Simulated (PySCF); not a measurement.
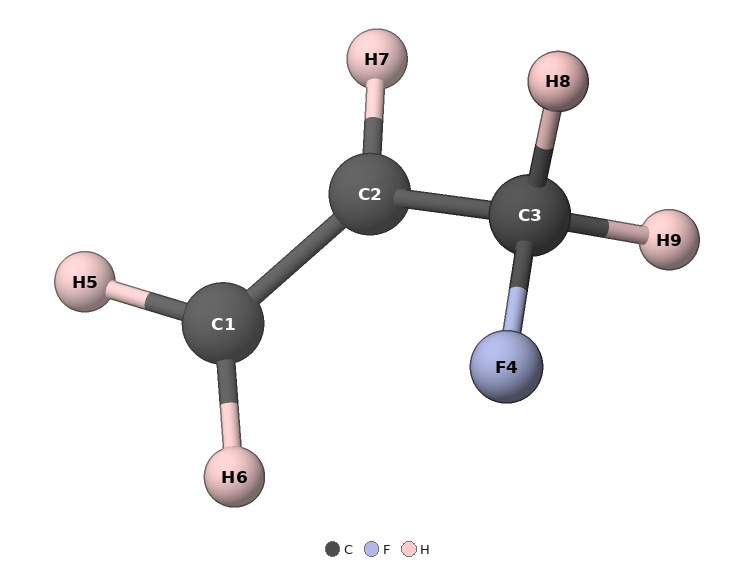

Charge +1, doublet. The computed structure is the end point of a GFN2-xTB optimisation. No frequency run is at hand to confirm it as a minimum. Computed with UKS B3LYP, pcH-1 on C F H, non-relativistic (PySCF 2.14.0). Fermi-contact and spin-dipolar terms alone, no spin-orbit part.

Which nucleus has the largest dipolar (anisotropic) hyperfine coupling?

Answer. 19F at F4: principal values −58.0, −55.6, 113.6 MHz.

List the isotropic and dipolar parts for the nuclei with the largest dipolar parts, one of each equivalent set.

```json
{"atom": "F4", "isotope": "19F", "a_iso (MHz)": "19.5", "dipolar part (MHz)": "−58.0, −55.6, 113.6"}
{"atom": "C1", "isotope": "13C", "a_iso (MHz)": "30.1", "dipolar part (MHz)": "−48.0, −44.5, 92.6"}
{"atom": "C2", "isotope": "13C", "a_iso (MHz)": "3.4", "dipolar part (MHz)": "−32.6, −25.9, 58.5"}
{"atom": "H5", "isotope": "1H", "a_iso (MHz)": "−10.1", "dipolar part (MHz)": "−21.7, −7.5, 29.1"}
{"atom": "H6", "isotope": "1H", "a_iso (MHz)": "−7.7", "dipolar part (MHz)": "−21.0, −7.7, 28.8"}
{"atom": "H7", "isotope": "1H", "a_iso (MHz)": "17.9", "dipolar part (MHz)": "−14.0, −8.1, 22.0"}
{"atom": "C3", "isotope": "13C", "a_iso (MHz)": "−14.0", "dipolar part (MHz)": "−9.0, −7.5, 16.5"}
{"atom": "H8", "isotope": "1H", "a_iso (MHz)": "103.2", "dipolar part (MHz)": "−6.5, −6.2, 12.7"}
```

Run time: the PySCF run behind this (9 atoms in its input) took 12 s of wall time on one thread of Arm Neoverse V2, with a peak memory of 0.52 GiB. The host was shared with other jobs, which can slow a run.
